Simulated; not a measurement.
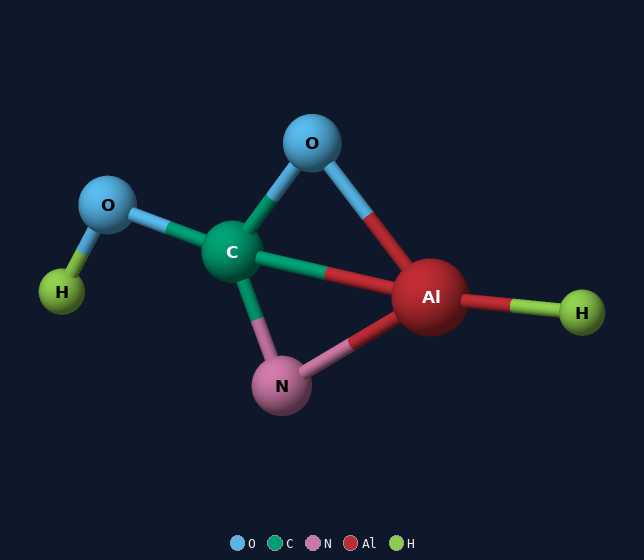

The picture shows the input geometry.

Input:

```yaml
crystal:
  periodic: [false, false, false]
  atoms:
    - {symbol: O, position_ang: [-0.046143, 0.877928, 1.669480]}
    - {symbol: C, position_ang: [-0.022676, 0.255243, 0.501003]}
    - {symbol: N, position_ang: [-1.010347, -0.356296, -0.067883]}
    - {symbol: Al, position_ang: [0.258544, -0.644704, -1.325961]}
    - {symbol: O, position_ang: [1.183544, 0.293838, -0.117492]}
    - {symbol: H, position_ang: [-0.947774, 0.778709, 2.002191]}
    - {symbol: H, position_ang: [0.646153, -1.272718, -2.707138]}
basis:
  gaussian: {orbitals: "6-31G*"}
hamiltonian: {xc: {name: PBE}}
md: {timestep: 1 fs, n_steps: 20, ensemble: nvt_nose_hoover, temperature: 300, initial_velocities: maxwell_boltzmann, seed: 449}
```

It was started with:

```sh
dft run in.yaml --threads 2 --pin off --events-out ev --progress --plain --max-ram 4352MiB
```

What the program printed (its end):

```
mean field -13239.40638149 eV, -486.5392105278 hartree, gradient 2.6e-5 eV, S^2 0.000000; 1 other end points of the search recorded, 0 dependent functions left out
the calculation of the forces begins
reference -13239.40642244 eV, -486.5392120328 hartree; 22, 22 occupied and 61, 61 virtual orbitals, 901 factors
md step    20: t =    20.00 fs  T =   142.5 K  F+E_penalty+E_count = -13239.40638149 eV  E_kin = 0.092119 eV  conserved = -13239.31566936 eV  (29 SCF iters)
Total energy: -13239.40642244 eV, -486.5392120328 hartree
Atom 0 at    -0.082642     0.842735     1.717318 Å, force     3.458072     0.708999    -1.291189 eV/Å
Atom 1 at    -0.006102     0.290688     0.485854 Å, force    -0.272799    -0.284388     0.001524 eV/Å
Atom 2 at    -1.057597    -0.317049    -0.068701 Å, force     1.352061     0.274107    -0.175498 eV/Å
Atom 3 at     0.249914    -0.680944    -1.325697 Å, force     0.113716     0.199362     0.010193 eV/Å
Atom 4 at     1.262249     0.345453    -0.155458 Å, force    -1.831214    -0.294729     0.557411 eV/Å
Atom 5 at    -0.941922     0.643936     2.006798 Å, force    -2.821399    -0.589555     0.880138 eV/Å
Atom 6 at     0.660504    -1.396260    -2.683639 Å, force     0.001564    -0.013794     0.017422 eV/Å
Dipole moment:    -0.071583    -0.220305    -0.231221 e Å
```

Self-consistency was reached.

Timing: the run behind this (7 atoms in its input) took 11 s of wall time on 2 threads of AMD EPYC 9R45. The host was shared, so the time is rough. The program was a development build.
